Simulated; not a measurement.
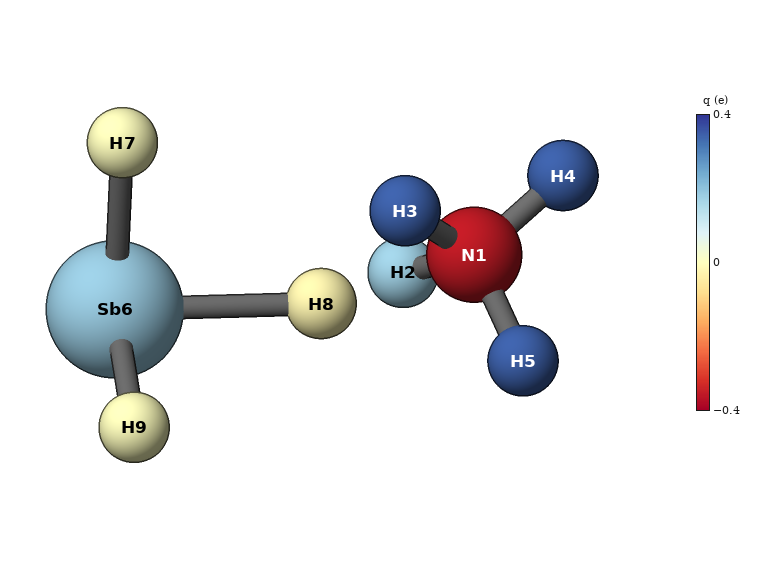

Atoms are coloured by their Mulliken charges. Charge +1, singlet. The computed structure is the end point of a PBE0-D4/def2-TZVP optimisation. Method: RKS PBE0-D4/def2-TZVP, core potentials on Sb.

**Which atom carries the highest charge (most positive or least negative)?**

H3, H4, H5 (0.34 e).

**And the lowest?**

N1 (−0.35 e).

List the Mulliken charges.

```tsv
atom	value (e)
N1	−0.35
H2	0.17
H3	0.34
H4	0.34
H5	0.34
Sb6	0.18
H7	0.00
H8	−0.02
H9	0.00
```

Mulliken values depend strongly on the basis set and can even reverse the polarity of a bond.

Timing: the PBE0-D4/def2-TZVP vibrational analysis behind this (9 atoms in its input) needed 41 s of wall time on 4 threads of Arm Neoverse V1. The host was shared, so the time is rough. The program was a development build.
